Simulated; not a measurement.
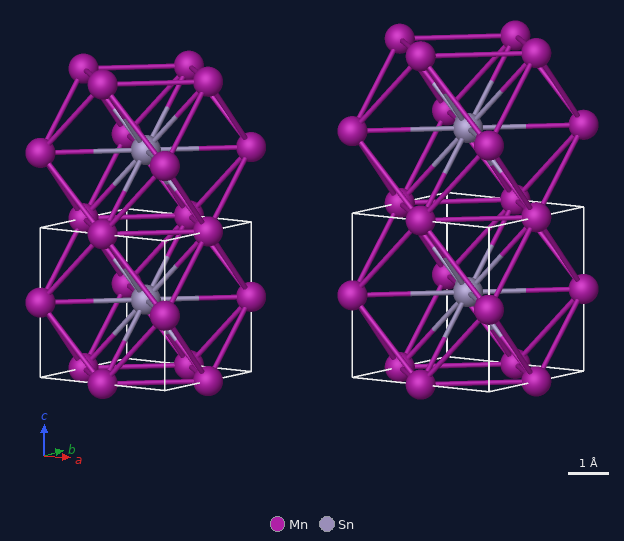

Two geometries of crystalline Mn3Sn (a generated structure, set up in Pm-3m) (coarse preliminary run), drawn at one scale. One is the start of a relaxation, the other its converged end. The picture is a ball-and-stick view of the cell of the calculation, repeated 1 × 1 × 2 with one cell outlined, seen from a free direction.

All numbers below come from an electronic-structure code, DFT PBE, scalar-relativistic, plane waves, PAW. (plane-wave cutoff 420 eV; k-point mesh 4 × 4 × 4; occupations gaussian; smearing width 0.1 eV; collinear spin; cell and atoms relaxed; force threshold 0.04 eV/Å; at most 70 steps)

Q: Which geometry has the lower energy?

A: The left one is the relaxed one. The energy falls by 0.782 eV per cell of the calculation in 5 accepted moves (6 points after the start). All forces vanish by symmetry, so only the cell relaxes. The pressure goes from −11.29 to −0.06 GPa. The SCF was repeated once at an unchanged geometry on a basis and grid sized afresh for the cell, which shifted the energy by 6.4 meV per cell of the calculation at most. No atom moves by more than 0.005 Å relative to the cell. The drawn cell changes as follows: a = b = c 4.215 → 3.843 Å (−8.8 %); the volume changes by −24.2 %. Some distances before and after: Mn–Sn 2.981 → 2.718 Å, Mn–Mn 2.981 → 2.718 Å. The space group stays Pm-3m (No. 221). Cost: 59 s on 1 thread of Intel(R) Xeon(R) Processor @ 2.50GHz (Skylake/Cascade Lake), with other jobs on the host, peak memory 0.41 GiB.

Limits of the set-up: the k-point mesh is coarse for a cell with partly filled bands.
